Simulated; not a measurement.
## Electronic structure of AlCl2F···CH4 in real space

```yaml
atoms:
  - { symbol: Al, position_ang: [-0.0611, -0.5467, -0.1729] }
  - { symbol: C, position_ang: [-0.0456, -0.2413, 2.3796] }
  - { symbol: H, position_ang: [-1.0142, 0.2006, 2.6685] }
  - { symbol: H, position_ang: [0.6056, -0.4011, 3.2597] }
  - { symbol: H, position_ang: [0.5135, 0.4701, 1.7292] }
  - { symbol: Cl, position_ang: [1.7229, 0.4336, -0.7097] }
  - { symbol: Cl, position_ang: [-1.9143, 0.3977, -0.4616] }
  - { symbol: F, position_ang: [-0.0324, -2.2237, -0.0822] }
  - { symbol: H, position_ang: [-0.2048, -1.2489, 1.9345] }
```

The calculation used RKS PBE-D4/def2-SVP.

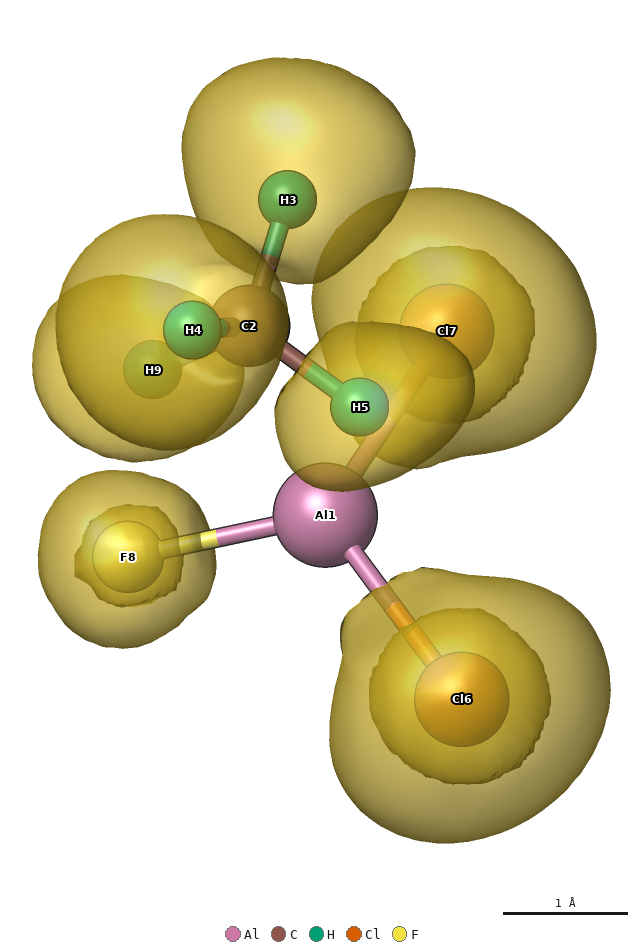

Figure 1. Isosurface of the electron localisation function at 0.8 (yellow), seen at an oblique angle. Only the valence region is drawn (cores and ρ < 0.01 e/Å³ removed).

**Identify the bonds, lone pairs and shells in this picture.**

The surface consists of four regions around hydrogen nuclei, two regions on Cl in which the atom's valence shell and bonds are merged and one region wrapped around F (its valence shell). Along the contacts the grid gives the following. C2···Al1 (2.57 Å): the ELF peaks at about 0.70 in the valence shell of C, 0.8 Å from its nucleus, and is about 0.35 at the midpoint. Al–F (1.68 Å): the ELF peaks at about 0.85 in the valence shell of F, 0.6 Å from its nucleus, and is about 0.20 at the midpoint.

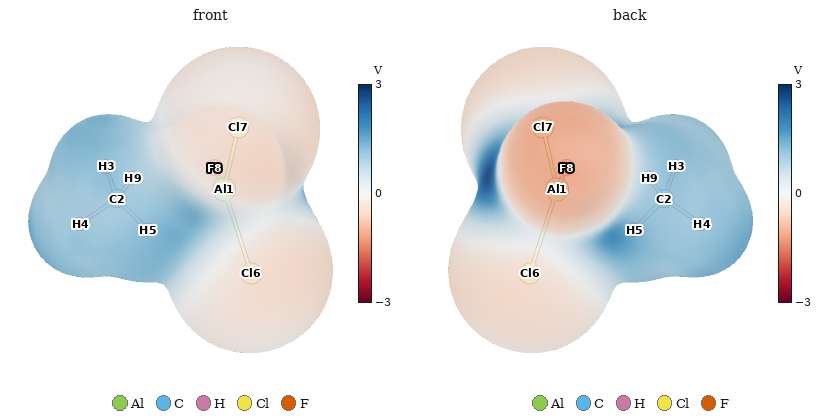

Figure 2. The electrostatic potential painted on the density surface at 0.002 e/bohr³, seen from the front and from behind; the colour scale runs from red (negative) to blue (positive).

**Describe the electrostatic potential map.**

The most negative region (about −1.1 V, or −25 kcal/mol for a unit charge) lies over F8, the most positive (about +2.5 V, or +58 kcal/mol for a unit charge) over Al1.

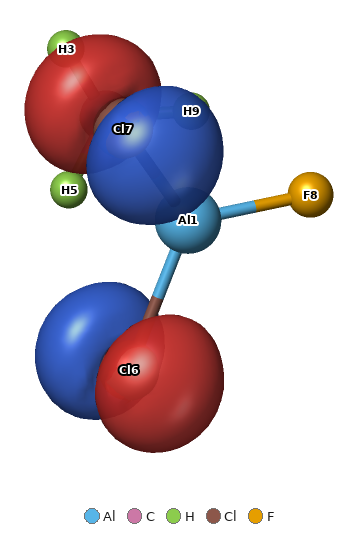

Figure 3. The HOMO−1 at ±0.15 Å⁻³ᐟ² (red and blue are the two phases), seen at an oblique angle.

**Describe this orbital and give its energy.**

By Hirshfeld shares it lies mainly on Cl7 (about 50 %) and Cl6 (about 40 %); largely a combination of lone pairs on Cl7 and Cl6. Its energy is −7.87 eV.

Cost: the PBE-D4/def2-SVP relaxation behind this (9 atoms in its input) took 28 s on 2 threads of Arm Neoverse V2, with a peak memory of 0.15 GiB. Launch command: `dft run input.yaml --threads 2 --pin off --max-ram 3072MiB --backend cpu --events-out ev --progress --plain --runs-dir out`. The host was shared with other jobs. The program was a development build.
